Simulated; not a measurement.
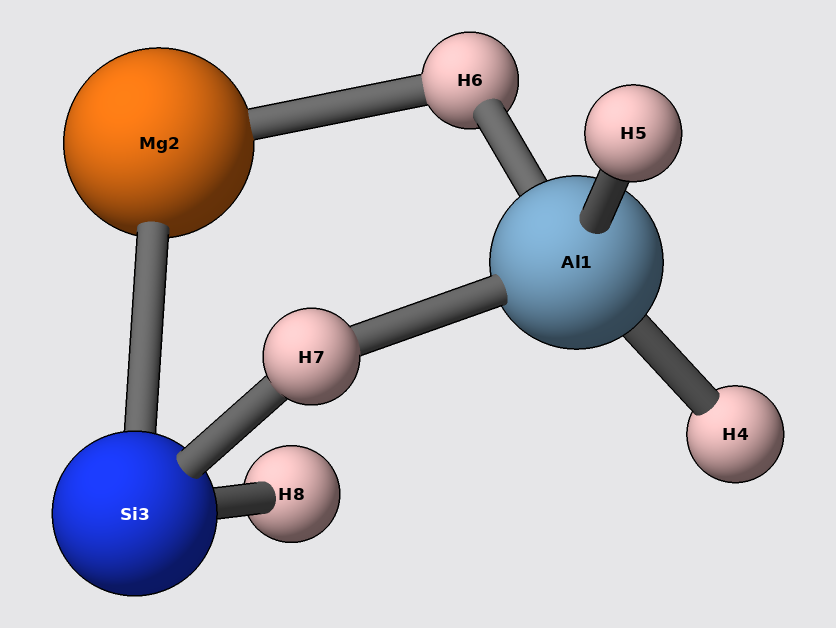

The questions are on Mulliken charges. Computed geometry: PBE0-D4/def2-TZVP optimisation. No frequency run is at hand to confirm it as a minimum. Level of theory: RKS PBE0-D4/def2-TZVP.

Which atom carries the highest charge (most positive or least negative)?

Answer. Mg2 (0.39 e).

And the lowest?

Answer. Si3 (−0.34 e).

List the Mulliken charges.

```tsv
atom	value (e)
Al1	0.29
Mg2	0.39
Si3	−0.34
H4	−0.11
H5	−0.12
H6	−0.19
H7	0.04
H8	0.03
```

Mulliken values depend strongly on the basis set and can even reverse the polarity of a bond.

Cost: the PBE0-D4/def2-TZVP run behind this (8 atoms in its input) took 2 min on 2 threads of Arm Neoverse V1. The host was shared with other jobs. The program was a development build.
